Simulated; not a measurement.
# Geometry relaxation of CH4FOSi

System: CH4FOSi, multiplicity 2.
Method: PBE0/def2-SVP, UKS.

Figures and captions count atoms from 1; the log counts them from 0 in places.

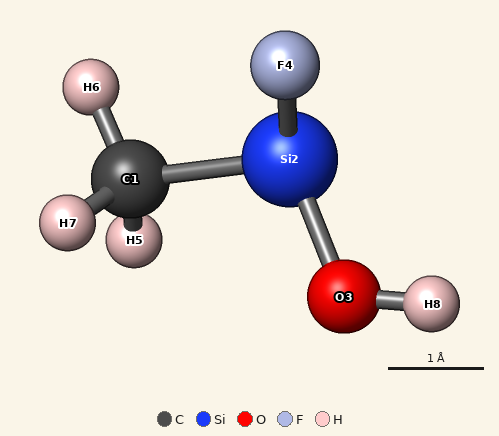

The starting structure (ball-and-stick view, seen at a tilt; atoms are numbered from 1 in the order of the input). Bond lengths as drawn: C–H 1.09 Å, C–Si 1.83 Å, F–Si 1.59 Å, H–O 0.96 Å and O–Si 1.62 Å.

**Input file**
```yaml
crystal:
  periodic: [false, false, false]
  atoms:
    - {symbol: C, position_ang: [-1.142400, -0.178600, 0.512200]}
    - {symbol: Si, position_ang: [0.561300, 0.218400, -0.038000]}
    - {symbol: O, position_ang: [1.048100, -0.886600, -1.122500]}
    - {symbol: F, position_ang: [1.553300, 0.230300, 1.206200]}
    - {symbol: H, position_ang: [-1.833600, -0.141900, -0.331500]}
    - {symbol: H, position_ang: [-1.476300, 0.534700, 1.267700]}
    - {symbol: H, position_ang: [-1.171800, -1.182300, 0.942400]}
    - {symbol: H, position_ang: [1.860700, -0.738000, -1.608600]}
basis:
  gaussian: {orbitals: def2-SVP}
relax: {}
hamiltonian: {xc: {name: PBE0}}
magnetization: {spin_polarized: true, initial_magnetization: 1}
```

Launched with:
```bash
dft run job.yaml --threads 1 --pin off --max-ram 3480MiB --events-out events.jsonl --progress --plain --runs-dir runs
```

**Log**
```
The last accepted step is kept in runs//last_step.txt (removed where the run ends without a failure and the disk answers)
Functional definition: PBE0
  name "PBE0"
  parameter a = 0.25
  parameter kappa = 0.804
  parameter beta = 0.06672455060314922
  exchange = (1 - a)*pbe_x(kappa = kappa, mu = beta*pi^2/3) + a*exact_x
  correlation = pbe_c(beta = beta)
827 factors; integrals over basis functions are off by at most 3.3e-4 eV
mean field evaluation 1: about -13721.1220 eV, gradient 4.5e1 eV
mean field evaluation 2: about -13715.0313 eV, gradient 6.0e1 eV
mean field evaluation 4: about -13728.8847 eV, gradient 2.0e0 eV
mean field evaluation 8: about -13728.9066 eV, gradient 2.2e-1 eV
mean field evaluation 16: about -13728.9068 eV, gradient 6.0e-5 eV
mean field -13728.90676718 eV, -504.5280179066 hartree, gradient 6.0e-5 eV, S^2 0.751239; 0 other end points of the search recorded, 0 dependent functions left out
the calculation of the forces begins
reference -13728.90679234 eV, -504.5280188312 hartree; 21, 20 occupied and 59, 60 virtual orbitals, 827 factors
relax step   1: F+E_penalty+E_count = -13728.90676718 eV  Δ(F+E_penalty+E_count) = +0.000e0 eV  max|allowed force component| = 1.398e0 eV/Å  Δτ_max = 0.0000 Å  (28 SCF iters, accepted)
these checks for a lower state are left out or cut short: starts, cluster_reference, orbital_swaps, neighbouring_geometries, increment
827 factors; integrals over basis functions are off by at most 3.3e-4 eV
mean field -13728.96992046 eV, -504.5303387468 hartree, gradient 7.1e-5 eV, S^2 0.751342; 0 other end points of the search recorded, 0 dependent functions left out
the calculation of the forces begins
reference -13728.96994548 eV, -504.5303396662 hartree; 21, 20 occupied and 59, 60 virtual orbitals, 827 factors
relax step   2: F+E_penalty+E_count = -13728.96992046 eV  Δ(F+E_penalty+E_count) = -6.315e-2 eV  max|allowed force component| = 6.924e-1 eV/Å  Δτ_max = 0.0504 Å  (28 SCF iters, accepted)
these checks for a lower state are left out or cut short: starts, cluster_reference, orbital_swaps, neighbouring_geometries, increment
827 factors; integrals over basis functions are off by at most 3.3e-4 eV
mean field -13728.99203150 eV, -504.5311513125 hartree, gradient 6.9e-5 eV, S^2 0.751418; 0 other end points of the search recorded, 0 dependent functions left out
the calculation of the forces begins
reference -13728.99205642 eV, -504.5311522282 hartree; 21, 20 occupied and 59, 60 virtual orbitals, 827 factors
relax step   3: F+E_penalty+E_count = -13728.99203150 eV  Δ(F+E_penalty+E_count) = -2.211e-2 eV  max|allowed force component| = 5.717e-2 eV/Å  Δτ_max = 0.0249 Å  (28 SCF iters, accepted)
these checks for a lower state are left out or cut short: starts, cluster_reference, orbital_swaps, neighbouring_geometries, increment
827 factors; integrals over basis functions are off by at most 3.3e-4 eV
mean field evaluation 32: about -13728.9928 eV, gradient 6.9e-5 eV
mean field -13728.99282722 eV, -504.5311805549 hartree, gradient 6.9e-5 eV, S^2 0.751430; 0 other end points of the search recorded, 0 dependent functions left out
the calculation of the forces begins
reference -13728.99285210 eV, -504.5311814690 hartree; 21, 20 occupied and 59, 60 virtual orbitals, 827 factors
relax step   4: F+E_penalty+E_count = -13728.99282722 eV  Δ(F+E_penalty+E_count) = -7.957e-4 eV  max|allowed force component| = 3.258e-2 eV/Å  Δτ_max = 0.0128 Å  (28 SCF iters, accepted)
these checks for a lower state are left out or cut short: starts, cluster_reference, orbital_swaps, neighbouring_geometries, increment
827 factors; integrals over basis functions are off by at most 3.3e-4 eV
mean field -13728.99326752 eV, -504.5311967355 hartree, gradient 1.1e-5 eV, S^2 0.751431; 0 other end points of the search recorded, 0 dependent functions left out
the calculation of the forces begins
reference -13728.99329238 eV, -504.5311976492 hartree; 21, 20 occupied and 59, 60 virtual orbitals, 827 factors
relax step   5: F+E_penalty+E_count = -13728.99326752 eV  Δ(F+E_penalty+E_count) = -4.403e-4 eV  max|allowed force component| = 2.754e-2 eV/Å  Δτ_max = 0.0116 Å  (26 SCF iters, accepted)
these checks for a lower state are left out or cut short: starts, cluster_reference, orbital_swaps, neighbouring_geometries, increment
827 factors; integrals over basis functions are off by at most 3.3e-4 eV
mean field -13728.99368012 eV, -504.5312118984 hartree, gradient 6.7e-5 eV, S^2 0.751436; 0 other end points of the search recorded, 0 dependent functions left out
the calculation of the forces begins
reference -13728.99370497 eV, -504.5312128114 hartree; 21, 20 occupied and 59, 60 virtual orbitals, 827 factors
relax step   6: F+E_penalty+E_count = -13728.99368012 eV  Δ(F+E_penalty+E_count) = -4.126e-4 eV  max|allowed force component| = 2.669e-2 eV/Å  Δτ_max = 0.0228 Å  (27 SCF iters, accepted)
these checks for a lower state are left out or cut short: starts, cluster_reference, orbital_swaps, neighbouring_geometries, increment
827 factors; integrals over basis functions are off by at most 3.3e-4 eV
mean field -13728.99371669 eV, -504.5312132421 hartree, gradient 1.9e-5 eV, S^2 0.751436; 0 other end points of the search recorded, 0 dependent functions left out
the calculation of the forces begins
reference -13728.99374153 eV, -504.5312141551 hartree; 21, 20 occupied and 59, 60 virtual orbitals, 827 factors
relax step   7: F+E_penalty+E_count = -13728.99371669 eV  Δ(F+E_penalty+E_count) = -3.656e-5 eV  max|allowed force component| = 5.304e-3 eV/Å  Δτ_max = 0.0037 Å  (25 SCF iters, accepted)
827 factors; integrals over basis functions are off by at most 3.3e-4 eV
mean field evaluation 64: about -13728.9937 eV, gradient 2.5e-4 eV
```

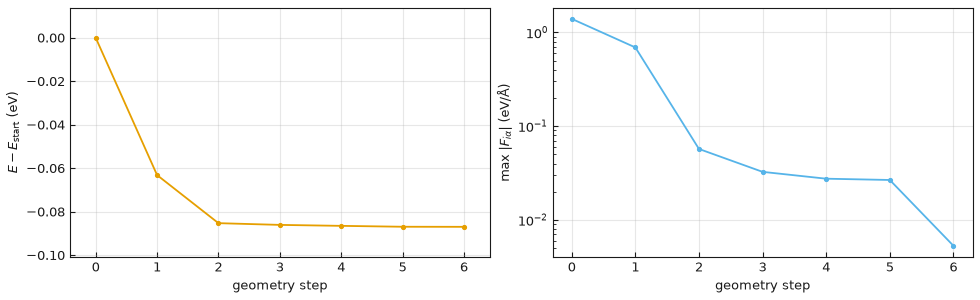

Progress of the relaxation, step by step (the first geometry is step 0 here and step 1 in the log).

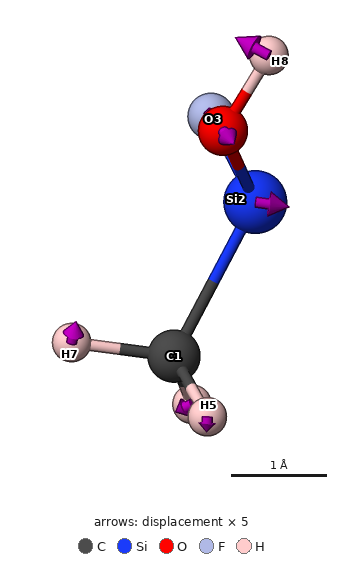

The starting structure with the displacements as pink arrows, magnified 5 times (ball-and-stick view, seen at an oblique angle). The two geometries are laid on each other by the best rigid fit. H8 moves most after the best rigid fit: 0.085 Å. By element the largest moves are H 0.085 Å, Si 0.075 Å, O 0.052 Å, F 0.023 Å, C 0.015 Å. Among the contacts that change: Si2–F4 1.591 → 1.636 Å, Si2–O3 1.623 → 1.661 Å, C1–Si2 1.834 → 1.867 Å, C1–H5 1.091 → 1.100 Å. Among the angles that change: C1–Si2–O3 109.4° → 106.5°. The energy falls by 0.087 eV in 6 geometry steps. Largest force component: 1.4 eV/Å at the start, 0.0053 eV/Å at the end. (Atoms are counted from 1 in the order of the input.)

```
mean field -13728.99371669 eV, -504.5312132421 hartree, gradient 1.9e-5 eV, S^2 0.751436; 1 other end points of the search recorded, 0 dependent functions left out
the calculation of the forces begins
reference -13728.99374153 eV, -504.5312141551 hartree; 21, 20 occupied and 59, 60 virtual orbitals, 827 factors
Total energy: -13728.99374153 eV, -504.5312141551 hartree
Atom 0 at    -1.153291    -0.168912     0.510588 Å, force     0.005304    -0.000993    -0.000842 eV/Å
Atom 1 at     0.562571     0.286833    -0.067565 Å, force    -0.001400     0.001775     0.003007 eV/Å
Atom 2 at     1.017092    -0.876365    -1.163294 Å, force     0.005043    -0.001990    -0.002970 eV/Å
Atom 3 at     1.573246     0.227535     1.217711 Å, force    -0.000020    -0.000604    -0.002039 eV/Å
Atom 4 at    -1.866361    -0.134146    -0.325659 Å, force    -0.002788     0.000577    -0.001903 eV/Å
Atom 5 at    -1.495994     0.514410     1.300607 Å, force    -0.002341     0.002241     0.002132 eV/Å
Atom 6 at    -1.129380    -1.195190     0.912722 Å, force    -0.000842    -0.001315     0.001038 eV/Å
Atom 7 at     1.891417    -0.798164    -1.557210 Å, force    -0.002956     0.000310     0.001578 eV/Å
Dipole moment:    -0.069142     0.054621    -0.219210 e Å
```

**Trajectory as extended XYZ (Å, eV, eV/Å), 7 frames, from step=1 to step=7**
```
8
Properties=species:S:1:pos:R:3:forces:R:3 step=1 energy=-13728.90677
C    -1.1424   -0.1786    0.5122   -0.2178  -0.1559   0.1065
Si    0.5613    0.2184   -0.0380   -0.6796   1.3983  -0.7789
O     1.0481   -0.8866   -1.1225    0.1741  -0.9887  -0.7165
F     1.5533    0.2303    1.2062    0.9250  -0.1078   1.2968
H    -1.8336   -0.1419   -0.3315   -0.1791   0.0057  -0.2294
H    -1.4763    0.5347    1.2677   -0.0836   0.1822   0.2050
H    -1.1718   -1.1823    0.9424   -0.0499  -0.3456   0.1573
H     1.8607   -0.7380   -1.6086    0.1110   0.0119  -0.0407
8
Properties=species:S:1:pos:R:3:forces:R:3 step=2 energy=-13728.96992
C    -1.1383   -0.1767    0.5097   -0.2522  -0.0187   0.0730
Si    0.5684    0.2661   -0.0528   -0.4316   0.5365  -0.3056
O     1.0320   -0.8815   -1.1275    0.1809  -0.4929  -0.4899
F     1.5501    0.2278    1.2229    0.5445  -0.0093   0.6924
H    -1.8385   -0.1407   -0.3347   -0.0660   0.0029  -0.0543
H    -1.4818    0.5253    1.2804   -0.0423   0.0422   0.0530
H    -1.1532   -1.1934    0.9315    0.0545  -0.0612   0.0116
H     1.8607   -0.7708   -1.6015    0.0122   0.0005   0.0196
8
Properties=species:S:1:pos:R:3:forces:R:3 step=3 energy=-13728.99203
C    -1.1513   -0.1682    0.5106   -0.0408  -0.0175   0.0164
Si    0.5716    0.2785   -0.0566   -0.0063   0.0437  -0.0500
O     1.0347   -0.8849   -1.1474   -0.0290  -0.0389  -0.0197
F     1.5678    0.2277    1.2387    0.0132  -0.0138   0.0175
H    -1.8609   -0.1407   -0.3305    0.0410  -0.0038   0.0132
H    -1.5040    0.5228    1.2914    0.0381  -0.0209  -0.0249
H    -1.1352   -1.1909    0.9245    0.0000   0.0190  -0.0097
H     1.8766   -0.7882   -1.6028   -0.0162   0.0322   0.0572
8
Properties=species:S:1:pos:R:3:forces:R:3 step=4 energy=-13728.99283
C    -1.1500   -0.1685    0.5095   -0.0206   0.0083   0.0058
Si    0.5693    0.2859   -0.0601    0.0098  -0.0222   0.0215
O     1.0260   -0.8819   -1.1487   -0.0153  -0.0224  -0.0309
F     1.5654    0.2267    1.2368    0.0016   0.0085  -0.0205
H    -1.8587   -0.1403   -0.3312    0.0082   0.0003   0.0060
H    -1.4992    0.5196    1.2931    0.0043  -0.0066  -0.0070
H    -1.1290   -1.1922    0.9197    0.0075   0.0110  -0.0076
H     1.8753   -0.7933   -1.5911    0.0047   0.0231   0.0326
8
Properties=species:S:1:pos:R:3:forces:R:3 step=5 energy=-13728.99327
C    -1.1512   -0.1687    0.5097    0.0088   0.0046  -0.0001
Si    0.5666    0.2862   -0.0623    0.0181  -0.0067   0.0275
O     1.0223   -0.8803   -1.1527   -0.0127  -0.0228  -0.0246
F     1.5673    0.2274    1.2315   -0.0052   0.0056  -0.0237
H    -1.8600   -0.1383   -0.3301   -0.0101   0.0016  -0.0027
H    -1.4970    0.5177    1.2955   -0.0098   0.0042   0.0049
H    -1.1280   -1.1930    0.9167    0.0008  -0.0028  -0.0002
H     1.8794   -0.7950   -1.5804    0.0102   0.0163   0.0188
8
Properties=species:S:1:pos:R:3:forces:R:3 step=6 energy=-13728.99368
C    -1.1532   -0.1687    0.5104    0.0205  -0.0012  -0.0038
Si    0.5629    0.2870   -0.0669    0.0017   0.0061   0.0133
O     1.0170   -0.8770   -1.1615    0.0267  -0.0076  -0.0195
F     1.5719    0.2280    1.2200   -0.0022  -0.0002  -0.0087
H    -1.8651   -0.1345   -0.3265   -0.0117   0.0017  -0.0050
H    -1.4957    0.5143    1.3004   -0.0089   0.0069   0.0065
H    -1.1280   -1.1948    0.9123   -0.0038  -0.0065   0.0034
H     1.8895   -0.7984   -1.5603   -0.0223   0.0009   0.0137
8
Properties=species:S:1:pos:R:3:forces:R:3 step=7 energy=-13728.99372
C    -1.1533   -0.1689    0.5106    0.0053  -0.0010  -0.0008
Si    0.5626    0.2868   -0.0676   -0.0014   0.0018   0.0030
O     1.0171   -0.8764   -1.1633    0.0050  -0.0020  -0.0030
F     1.5732    0.2275    1.2177    0.0000  -0.0006  -0.0020
H    -1.8664   -0.1341   -0.3257   -0.0028   0.0006  -0.0019
H    -1.4960    0.5144    1.3006   -0.0023   0.0022   0.0021
H    -1.1294   -1.1952    0.9127   -0.0008  -0.0013   0.0010
H     1.8914   -0.7982   -1.5572   -0.0030   0.0003   0.0016
```

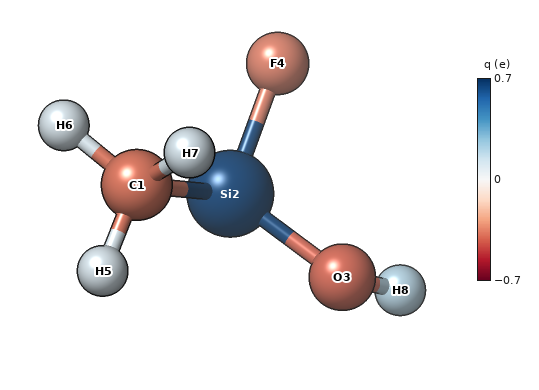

Mulliken charges, as the colour of each atom (ball-and-stick view, seen at a tilt; atoms are numbered from 1 in the order of the input). By element: C −0.37, Si +0.66, O −0.41, F −0.36 and H +0.09 to +0.20 e.

**Key numbers**

- outcome: converged
- total energy: −504.531214 hartree
- basis functions: 80
- largest force: 0.006 eV/Å
- ⟨S²⟩: 0.751
- SCF solution under orbital rotations: stable
- dipole moment: 1.13 D
- hardware: 1 thread of Intel Xeon @ 2.50GHz (Skylake/Cascade Lake), 32 GiB of memory available, shared host
- wall time: 34 s
- peak memory: 0.22 GiB
